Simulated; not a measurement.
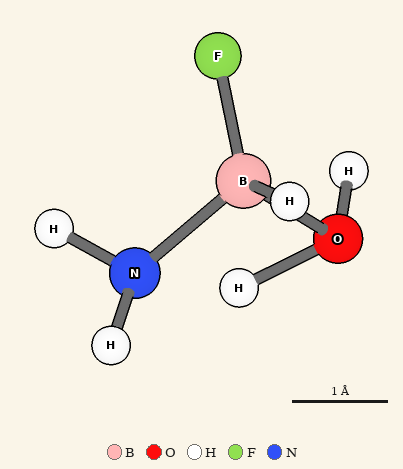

The starting structure (ball-and-stick view, seen at a tilt).

## Run report: BNH5OF, molecular dynamics (part 1 of 3)

The run: molecular dynamics of BNH5OF. Method and program: RKS PBE-D4/6-31G*.

It belongs to a series of runs on one base structure; here: dynamics from the highest image of the converged band.

### Input
```yaml
crystal:
  periodic: [false, false, false]
  atoms:
    - { symbol: B, position_ang: [0.176208, 0.360899, 0.186096] }
    - { symbol: O, position_ang: [-0.23659, -0.222318, 1.672795] }
    - { symbol: H, position_ang: [-1.141055, -0.596001, 1.581454] }
    - { symbol: H, position_ang: [1.281182, -0.040127, -0.102372] }
    - { symbol: F, position_ang: [-0.862106, 0.060089, -0.677932] }
    - { symbol: "N", position_ang: [0.079785, 1.830349, 0.733606] }
    - { symbol: H, position_ang: [0.957085, 2.348555, 0.825737] }
    - { symbol: H, position_ang: [-0.617994, 2.414589, 0.263494] }
    - { symbol: H, position_ang: [-0.309414, 0.947368, 1.754123] }
basis:
  gaussian: { orbitals: "6-31G*" }
hamiltonian:
  xc: pbe
  dispersion: d4
md:
  timestep: 0.5
  n_steps: 200
  ensemble: nve
  temperature: 300.0
  initial_velocities: maxwell_boltzmann
  seed: 5909
```

Run on 1 thread of Arm Neoverse V2, 24 GiB of memory available, shared host.

Launched with:
```bash
dft run input.yaml --threads 1 --pin off --max-ram 2048MiB --backend cpu --events-out ev --progress --plain --runs-dir out
```

### What the program printed
```
Engine: dft, aarch64-unknown-linux-gnu
Functional definition: PBE
  parameter kappa = 0.804
  parameter beta = 0.06672455060314922
  exchange = pbe_x(kappa = kappa, mu = beta*pi^2/3)
  correlation = pbe_c(beta = beta)
816 factors; their error is unknown
mean field evaluation 1: about -6997.5019 eV, gradient 6.7e1 eV
mean field evaluation 2: about -6983.3056 eV, gradient 1.1e2 eV
mean field evaluation 4: about -7005.5534 eV, gradient 5.9e0 eV
mean field evaluation 8: about -7005.6082 eV, gradient 1.8e-1 eV
mean field evaluation 16: about -7005.5608 eV, gradient 8.5e-5 eV
mean field -7005.56075867 eV, -257.4496093416 hartree, gradient 1.1e-5 eV, S^2 0.000000; 0 other end points of the search recorded, 0 dependent functions left out
the calculation of the forces begins
reference -7005.56078041 eV, -257.4496101405 hartree; 17, 17 occupied and 53, 53 virtual orbitals, 816 factors
md step     0: t =     0.00 fs  T =   300.0 K  F+E_penalty+E_count = -7005.67326378 eV  E_kin = 0.271446 eV  conserved = -7005.40181778 eV  (27 SCF iters)
these checks for a lower state are left out or cut short: starts, cluster_reference, orbital_swaps, neighbouring_geometries, increment
816 factors; their error is unknown
mean field -7005.54843234 eV, -257.4491563571 hartree, gradient 1.8e-5 eV, S^2 0.000000; 0 other end points of the search recorded, 0 dependent functions left out
the calculation of the forces begins
reference -7005.54845412 eV, -257.4491571576 hartree; 17, 17 occupied and 53, 53 virtual orbitals, 816 factors
md step     1: t =     0.50 fs  T =   286.5 K  F+E_penalty+E_count = -7005.66095790 eV  E_kin = 0.259263 eV  conserved = -7005.40169461 eV  (30 SCF iters, 3 dispersion substeps)
[... from here on the SCF iterations and repeated set-up lines of each step are left out, up to the last step ...]
md step     2: t =     1.00 fs  T =   250.6 K  F+E_penalty+E_count = -7005.62759764 eV  E_kin = 0.226741 eV  conserved = -7005.40085674 eV  (31 SCF iters, 3 dispersion substeps)
md step     3: t =     1.50 fs  T =   206.8 K  F+E_penalty+E_count = -7005.58681729 eV  E_kin = 0.187158 eV  conserved = -7005.39965881 eV  (31 SCF iters, 3 dispersion substeps)
md step     4: t =     2.00 fs  T =   174.9 K  F+E_penalty+E_count = -7005.55710446 eV  E_kin = 0.158209 eV  conserved = -7005.39889506 eV  (31 SCF iters, 3 dispersion substeps)
md step     5: t =     2.50 fs  T =   166.8 K  F+E_penalty+E_count = -7005.55002693 eV  E_kin = 0.150893 eV  conserved = -7005.39913388 eV  (30 SCF iters, 3 dispersion substeps)
md step     6: t =     3.00 fs  T =   179.0 K  F+E_penalty+E_count = -7005.56207600 eV  E_kin = 0.161960 eV  conserved = -7005.40011560 eV  (31 SCF iters, 3 dispersion substeps)
md step     7: t =     3.50 fs  T =   195.9 K  F+E_penalty+E_count = -7005.57834771 eV  E_kin = 0.177297 eV  conserved = -7005.40105094 eV  (30 SCF iters, 3 dispersion substeps)
md step     8: t =     4.00 fs  T =   201.9 K  F+E_penalty+E_count = -7005.58402779 eV  E_kin = 0.182642 eV  conserved = -7005.40138547 eV  (29 SCF iters, 3 dispersion substeps)
md step     9: t =     4.50 fs  T =   190.0 K  F+E_penalty+E_count = -7005.57298774 eV  E_kin = 0.171891 eV  conserved = -7005.40109635 eV  (29 SCF iters, 3 dispersion substeps)
md step    10: t =     5.00 fs  T =   163.9 K  F+E_penalty+E_count = -7005.54873190 eV  E_kin = 0.148267 eV  conserved = -7005.40046534 eV  (30 SCF iters, 3 dispersion substeps)
md step    11: t =     5.50 fs  T =   133.4 K  F+E_penalty+E_count = -7005.52046417 eV  E_kin = 0.120672 eV  conserved = -7005.39979238 eV  (30 SCF iters, 3 dispersion substeps)
md step    12: t =     6.00 fs  T =   109.6 K  F+E_penalty+E_count = -7005.49846611 eV  E_kin = 0.099190 eV  conserved = -7005.39927578 eV  (30 SCF iters, 3 dispersion substeps)
md step    13: t =     6.50 fs  T =   101.5 K  F+E_penalty+E_count = -7005.49082105 eV  E_kin = 0.091807 eV  conserved = -7005.39901438 eV  (30 SCF iters, 3 dispersion substeps)
md step    14: t =     7.00 fs  T =   113.4 K  F+E_penalty+E_count = -7005.50165747 eV  E_kin = 0.102613 eV  conserved = -7005.39904484 eV  (30 SCF iters, 3 dispersion substeps)
md step    15: t =     7.50 fs  T =   144.9 K  F+E_penalty+E_count = -7005.53046241 eV  E_kin = 0.131098 eV  conserved = -7005.39936421 eV  (30 SCF iters, 3 dispersion substeps)
md step    16: t =     8.00 fs  T =   190.3 K  F+E_penalty+E_count = -7005.57214521 eV  E_kin = 0.172218 eV  conserved = -7005.39992729 eV  (30 SCF iters, 3 dispersion substeps)
md step    17: t =     8.50 fs  T =   240.1 K  F+E_penalty+E_count = -7005.61789227 eV  E_kin = 0.217274 eV  conserved = -7005.40061780 eV  (30 SCF iters, 3 dispersion substeps)
md step    18: t =     9.00 fs  T =   282.9 K  F+E_penalty+E_count = -7005.65721201 eV  E_kin = 0.256001 eV  conserved = -7005.40121110 eV  (27 SCF iters, 3 dispersion substeps)
md step    19: t =     9.50 fs  T =   309.7 K  F+E_penalty+E_count = -7005.68162952 eV  E_kin = 0.280249 eV  conserved = -7005.40138003 eV  (29 SCF iters, 3 dispersion substeps)
md step    20: t =    10.00 fs  T =   319.2 K  F+E_penalty+E_count = -7005.68968849 eV  E_kin = 0.288841 eV  conserved = -7005.40084729 eV  (29 SCF iters, 3 dispersion substeps)
md step    21: t =    10.50 fs  T =   321.6 K  F+E_penalty+E_count = -7005.69073121 eV  E_kin = 0.291020 eV  conserved = -7005.39971145 eV  (29 SCF iters, 3 dispersion substeps)
md step    22: t =    11.00 fs  T =   336.1 K  F+E_penalty+E_count = -7005.70276210 eV  E_kin = 0.304113 eV  conserved = -7005.39864945 eV  (29 SCF iters, 3 dispersion substeps)
md step    23: t =    11.50 fs  T =   379.7 K  F+E_penalty+E_count = -7005.74209205 eV  E_kin = 0.343592 eV  conserved = -7005.39849956 eV  (29 SCF iters, 3 dispersion substeps)
md step    24: t =    12.00 fs  T =   455.1 K  F+E_penalty+E_count = -7005.81119514 eV  E_kin = 0.411756 eV  conserved = -7005.39943913 eV  (29 SCF iters, 3 dispersion substeps)
md step    25: t =    12.50 fs  T =   547.5 K  F+E_penalty+E_count = -7005.89619612 eV  E_kin = 0.495382 eV  conserved = -7005.40081413 eV  (29 SCF iters, 3 dispersion substeps)
md step    26: t =    13.00 fs  T =   634.9 K  F+E_penalty+E_count = -7005.97629998 eV  E_kin = 0.574443 eV  conserved = -7005.40185679 eV  (29 SCF iters, 3 dispersion substeps)
md step    27: t =    13.50 fs  T =   699.7 K  F+E_penalty+E_count = -7006.03534862 eV  E_kin = 0.633076 eV  conserved = -7005.40227285 eV  (29 SCF iters, 3 dispersion substeps)
md step    28: t =    14.00 fs  T =   734.7 K  F+E_penalty+E_count = -7006.06690867 eV  E_kin = 0.664763 eV  conserved = -7005.40214546 eV  (30 SCF iters, 3 dispersion substeps)
md step    29: t =    14.50 fs  T =   742.6 K  F+E_penalty+E_count = -7006.07352696 eV  E_kin = 0.671930 eV  conserved = -7005.40159718 eV  (29 SCF iters, 3 dispersion substeps)
md step    30: t =    15.00 fs  T =   733.9 K  F+E_penalty+E_count = -7006.06471942 eV  E_kin = 0.664027 eV  conserved = -7005.40069236 eV  (29 SCF iters, 3 dispersion substeps)
md step    31: t =    15.50 fs  T =   724.6 K  F+E_penalty+E_count = -7006.05529377 eV  E_kin = 0.655662 eV  conserved = -7005.39963159 eV  (28 SCF iters, 3 dispersion substeps)
md step    32: t =    16.00 fs  T =   732.4 K  F+E_penalty+E_count = -7006.06165573 eV  E_kin = 0.662733 eV  conserved = -7005.39892227 eV  (28 SCF iters, 3 dispersion substeps)
md step    33: t =    16.50 fs  T =   768.2 K  F+E_penalty+E_count = -7006.09423569 eV  E_kin = 0.695116 eV  conserved = -7005.39911990 eV  (28 SCF iters, 3 dispersion substeps)
md step    34: t =    17.00 fs  T =   828.3 K  F+E_penalty+E_count = -7006.14979601 eV  E_kin = 0.749504 eV  conserved = -7005.40029249 eV  (28 SCF iters, 3 dispersion substeps)
md step    35: t =    17.50 fs  T =   894.0 K  F+E_penalty+E_count = -7006.21078502 eV  E_kin = 0.808910 eV  conserved = -7005.40187498 eV  (28 SCF iters, 3 dispersion substeps)
md step    36: t =    18.00 fs  T =   940.0 K  F+E_penalty+E_count = -7006.25363901 eV  E_kin = 0.850539 eV  conserved = -7005.40309981 eV  (29 SCF iters, 3 dispersion substeps)
md step    37: t =    18.50 fs  T =   947.0 K  F+E_penalty+E_count = -7006.26025618 eV  E_kin = 0.856826 eV  conserved = -7005.40343028 eV  (27 SCF iters, 3 dispersion substeps)
md step    38: t =    19.00 fs  T =   910.3 K  F+E_penalty+E_count = -7006.22636915 eV  E_kin = 0.823690 eV  conserved = -7005.40267949 eV  (29 SCF iters, 3 dispersion substeps)
md step    39: t =    19.50 fs  T =   843.6 K  F+E_penalty+E_count = -7006.16440489 eV  E_kin = 0.763322 eV  conserved = -7005.40108279 eV  (29 SCF iters, 3 dispersion substeps)
md step    40: t =    20.00 fs  T =   773.7 K  F+E_penalty+E_count = -7006.09946010 eV  E_kin = 0.700067 eV  conserved = -7005.39939277 eV  (28 SCF iters, 3 dispersion substeps)
md step    41: t =    20.50 fs  T =   728.4 K  F+E_penalty+E_count = -7006.05759534 eV  E_kin = 0.659031 eV  conserved = -7005.39856420 eV  (28 SCF iters, 3 dispersion substeps)
md step    42: t =    21.00 fs  T =   721.4 K  F+E_penalty+E_count = -7006.05169938 eV  E_kin = 0.652729 eV  conserved = -7005.39897029 eV  (28 SCF iters, 3 dispersion substeps)
md step    43: t =    21.50 fs  T =   747.0 K  F+E_penalty+E_count = -7006.07597204 eV  E_kin = 0.675891 eV  conserved = -7005.40008111 eV  (28 SCF iters, 3 dispersion substeps)
md step    44: t =    22.00 fs  T =   787.2 K  F+E_penalty+E_count = -7006.11338304 eV  E_kin = 0.712288 eV  conserved = -7005.40109531 eV  (28 SCF iters, 3 dispersion substeps)
md step    45: t =    22.50 fs  T =   824.3 K  F+E_penalty+E_count = -7006.14751029 eV  E_kin = 0.745865 eV  conserved = -7005.40164569 eV  (28 SCF iters, 3 dispersion substeps)
md step    46: t =    23.00 fs  T =   847.5 K  F+E_penalty+E_count = -7006.16865200 eV  E_kin = 0.766815 eV  conserved = -7005.40183651 eV  (28 SCF iters, 3 dispersion substeps)
md step    47: t =    23.50 fs  T =   852.3 K  F+E_penalty+E_count = -7006.17303992 eV  E_kin = 0.771158 eV  conserved = -7005.40188220 eV  (28 SCF iters, 3 dispersion substeps)
md step    48: t =    24.00 fs  T =   838.0 K  F+E_penalty+E_count = -7006.16004807 eV  E_kin = 0.758226 eV  conserved = -7005.40182187 eV  (28 SCF iters, 3 dispersion substeps)
md step    49: t =    24.50 fs  T =   807.0 K  F+E_penalty+E_count = -7006.13164670 eV  E_kin = 0.730174 eV  conserved = -7005.40147282 eV  (28 SCF iters, 3 dispersion substeps)
md step    50: t =    25.00 fs  T =   767.2 K  F+E_penalty+E_count = -7006.09481120 eV  E_kin = 0.694171 eV  conserved = -7005.40064050 eV  (28 SCF iters, 3 dispersion substeps)
md step    51: t =    25.50 fs  T =   734.1 K  F+E_penalty+E_count = -7006.06369971 eV  E_kin = 0.664190 eV  conserved = -7005.39950967 eV  (28 SCF iters, 3 dispersion substeps)
md step    52: t =    26.00 fs  T =   726.4 K  F+E_penalty+E_count = -7006.05607072 eV  E_kin = 0.657236 eV  conserved = -7005.39883499 eV  (27 SCF iters, 3 dispersion substeps)
md step    53: t =    26.50 fs  T =   754.3 K  F+E_penalty+E_count = -7006.08189983 eV  E_kin = 0.682487 eV  conserved = -7005.39941235 eV  (27 SCF iters, 3 dispersion substeps)
md step    54: t =    27.00 fs  T =   807.9 K  F+E_penalty+E_count = -7006.13217578 eV  E_kin = 0.731016 eV  conserved = -7005.40115933 eV  (27 SCF iters, 3 dispersion substeps)
md step    55: t =    27.50 fs  T =   859.4 K  F+E_penalty+E_count = -7006.18057378 eV  E_kin = 0.777598 eV  conserved = -7005.40297616 eV  (27 SCF iters, 3 dispersion substeps)
md step    56: t =    28.00 fs  T =   879.8 K  F+E_penalty+E_count = -7006.19971205 eV  E_kin = 0.796067 eV  conserved = -7005.40364517 eV  (27 SCF iters, 3 dispersion substeps)
md step    57: t =    28.50 fs  T =   858.2 K  F+E_penalty+E_count = -7006.17926989 eV  E_kin = 0.776519 eV  conserved = -7005.40275109 eV  (26 SCF iters, 3 dispersion substeps)
md step    58: t =    29.00 fs  T =   808.3 K  F+E_penalty+E_count = -7006.13229124 eV  E_kin = 0.731350 eV  conserved = -7005.40094158 eV  (27 SCF iters, 3 dispersion substeps)
md step    59: t =    29.50 fs  T =   758.3 K  F+E_penalty+E_count = -7006.08555461 eV  E_kin = 0.686094 eV  conserved = -7005.39946020 eV  (27 SCF iters, 3 dispersion substeps)
md step    60: t =    30.00 fs  T =   731.7 K  F+E_penalty+E_count = -7006.06120867 eV  E_kin = 0.662061 eV  conserved = -7005.39914736 eV  (27 SCF iters, 3 dispersion substeps)
md step    61: t =    30.50 fs  T =   734.4 K  F+E_penalty+E_count = -7006.06427185 eV  E_kin = 0.664479 eV  conserved = -7005.39979277 eV  (27 SCF iters, 3 dispersion substeps)
md step    62: t =    31.00 fs  T =   756.6 K  F+E_penalty+E_count = -7006.08514513 eV  E_kin = 0.684549 eV  conserved = -7005.40059628 eV  (27 SCF iters, 3 dispersion substeps)
md step    63: t =    31.50 fs  T =   784.7 K  F+E_penalty+E_count = -7006.11102122 eV  E_kin = 0.709986 eV  conserved = -7005.40103521 eV  (27 SCF iters, 3 dispersion substeps)
md step    64: t =    32.00 fs  T =   810.0 K  F+E_penalty+E_count = -7006.13399878 eV  E_kin = 0.732871 eV  conserved = -7005.40112825 eV  (27 SCF iters, 3 dispersion substeps)
md step    65: t =    32.50 fs  T =   829.3 K  F+E_penalty+E_count = -7006.15149373 eV  E_kin = 0.750347 eV  conserved = -7005.40114699 eV  (27 SCF iters, 3 dispersion substeps)
md step    66: t =    33.00 fs  T =   841.4 K  F+E_penalty+E_count = -7006.16262244 eV  E_kin = 0.761336 eV  conserved = -7005.40128617 eV  (27 SCF iters, 3 dispersion substeps)
md step    67: t =    33.50 fs  T =   844.3 K  F+E_penalty+E_count = -7006.16543988 eV  E_kin = 0.763936 eV  conserved = -7005.40150390 eV  (27 SCF iters, 3 dispersion substeps)
md step    68: t =    34.00 fs  T =   835.6 K  F+E_penalty+E_count = -7006.15758260 eV  E_kin = 0.756056 eV  conserved = -7005.40152668 eV  (28 SCF iters, 3 dispersion substeps)
md step    69: t =    34.50 fs  T =   816.8 K  F+E_penalty+E_count = -7006.14015772 eV  E_kin = 0.739101 eV  conserved = -7005.40105703 eV  (28 SCF iters, 3 dispersion substeps)
md step    70: t =    35.00 fs  T =   797.3 K  F+E_penalty+E_count = -7006.12159054 eV  E_kin = 0.721411 eV  conserved = -7005.40017953 eV  (28 SCF iters, 3 dispersion substeps)
md step    71: t =    35.50 fs  T =   791.3 K  F+E_penalty+E_count = -7006.11561084 eV  E_kin = 0.716005 eV  conserved = -7005.39960617 eV  (27 SCF iters, 3 dispersion substeps)
md step    72: t =    36.00 fs  T =   807.3 K  F+E_penalty+E_count = -7006.13060873 eV  E_kin = 0.730457 eV  conserved = -7005.40015186 eV  (27 SCF iters, 3 dispersion substeps)
md step    73: t =    36.50 fs  T =   836.3 K  F+E_penalty+E_count = -7006.15838158 eV  E_kin = 0.756680 eV  conserved = -7005.40170166 eV  (27 SCF iters, 3 dispersion substeps)
md step    74: t =    37.00 fs  T =   854.6 K  F+E_penalty+E_count = -7006.17635412 eV  E_kin = 0.773301 eV  conserved = -7005.40305328 eV  (27 SCF iters, 3 dispersion substeps)
md step    75: t =    37.50 fs  T =   842.0 K  F+E_penalty+E_count = -7006.16493560 eV  E_kin = 0.761868 eV  conserved = -7005.40306803 eV  (27 SCF iters, 3 dispersion substeps)
md step    76: t =    38.00 fs  T =   798.0 K  F+E_penalty+E_count = -7006.12383607 eV  E_kin = 0.722038 eV  conserved = -7005.40179795 eV  (27 SCF iters, 3 dispersion substeps)
md step    77: t =    38.50 fs  T =   741.6 K  F+E_penalty+E_count = -7006.07136728 eV  E_kin = 0.670991 eV  conserved = -7005.40037660 eV  (25 SCF iters, 3 dispersion substeps)
md step    78: t =    39.00 fs  T =   694.5 K  F+E_penalty+E_count = -7006.02822895 eV  E_kin = 0.628393 eV  conserved = -7005.39983632 eV  (28 SCF iters, 3 dispersion substeps)
md step    79: t =    39.50 fs  T =   665.7 K  F+E_penalty+E_count = -7006.00251377 eV  E_kin = 0.602338 eV  conserved = -7005.40017550 eV  (28 SCF iters, 3 dispersion substeps)
md step    80: t =    40.00 fs  T =   650.4 K  F+E_penalty+E_count = -7005.98918324 eV  E_kin = 0.588499 eV  conserved = -7005.40068404 eV  (28 SCF iters, 3 dispersion substeps)
md step    81: t =    40.50 fs  T =   640.1 K  F+E_penalty+E_count = -7005.98001907 eV  E_kin = 0.579184 eV  conserved = -7005.40083554 eV  (28 SCF iters, 3 dispersion substeps)
md step    82: t =    41.00 fs  T =   631.1 K  F+E_penalty+E_count = -7005.97166417 eV  E_kin = 0.571045 eV  conserved = -7005.40061952 eV  (29 SCF iters, 3 dispersion substeps)
md step    83: t =    41.50 fs  T =   625.6 K  F+E_penalty+E_count = -7005.96635671 eV  E_kin = 0.566050 eV  conserved = -7005.40030667 eV  (30 SCF iters, 3 dispersion substeps)
md step    84: t =    42.00 fs  T =   627.8 K  F+E_penalty+E_count = -7005.96818754 eV  E_kin = 0.568026 eV  conserved = -7005.40016192 eV  (29 SCF iters, 3 dispersion substeps)
md step    85: t =    42.50 fs  T =   639.7 K  F+E_penalty+E_count = -7005.97912909 eV  E_kin = 0.578820 eV  conserved = -7005.40030897 eV  (30 SCF iters, 3 dispersion substeps)
md step    86: t =    43.00 fs  T =   659.2 K  F+E_penalty+E_count = -7005.99711951 eV  E_kin = 0.596428 eV  conserved = -7005.40069189 eV  (30 SCF iters, 3 dispersion substeps)
md step    87: t =    43.50 fs  T =   680.6 K  F+E_penalty+E_count = -7006.01692120 eV  E_kin = 0.615837 eV  conserved = -7005.40108440 eV  (30 SCF iters, 3 dispersion substeps)
```

The PBE-D4/6-31G* dynamics run behind this (9 atoms in its input) took 5.2 min on one thread of Arm Neoverse V2. The machine was shared, so the time is rough. The program was a development build.
